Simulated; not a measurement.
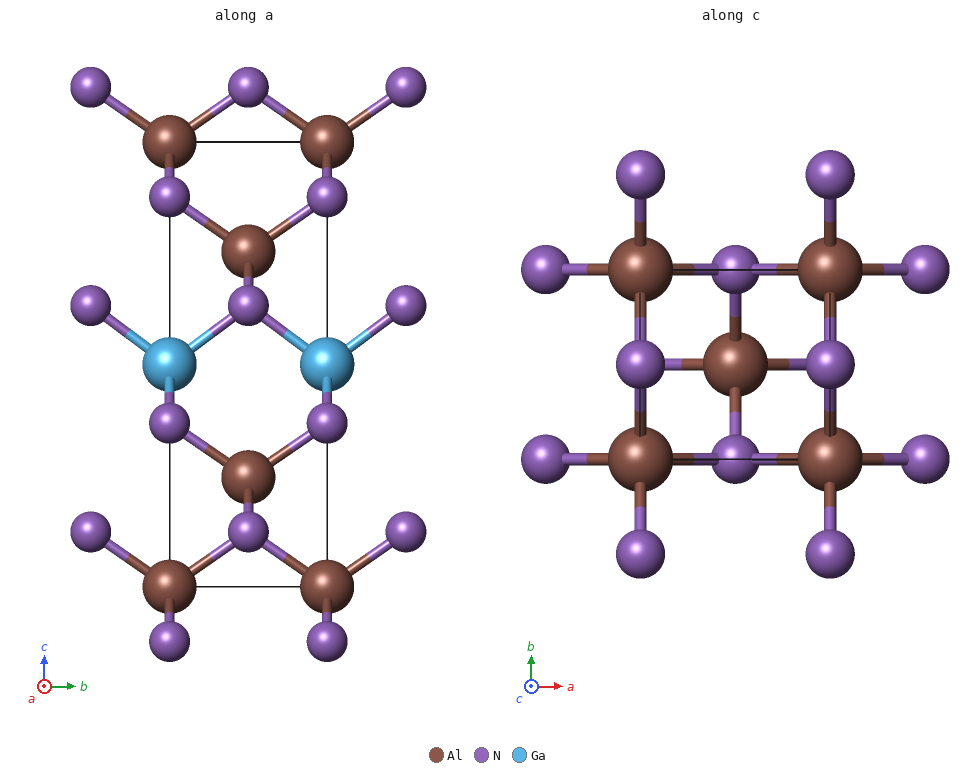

We look at a ball-and-stick model of the crystal along the a axis and along the c axis. The edges of the conventional unit cell are marked. Some neighbours outside the box are added.

Al₃GaN₄, space group P-4m2 (No. 115), a = 3.11 Å, b = 3.11 Å, c = 8.79 Å, α = 90.00°, β = 90.00°, γ = 90.00°.

All computed values are from difference of finished runs, DFT, HSE06, plane waves, PAW. Settings: a kinetic-energy cutoff of 420 eV.

> What is the band gap, if any?

An insulator at this level, with a gap of 4.45 eV.

The structure comes from a structure type filled with these elements by a generator (whether the compound takes this form wasn't checked). Earlier steps of the study, as a rule a relaxation of our own, may have changed the cell and positions, so they can lie some per cent off the listed ones. It went into a calculation with the program.
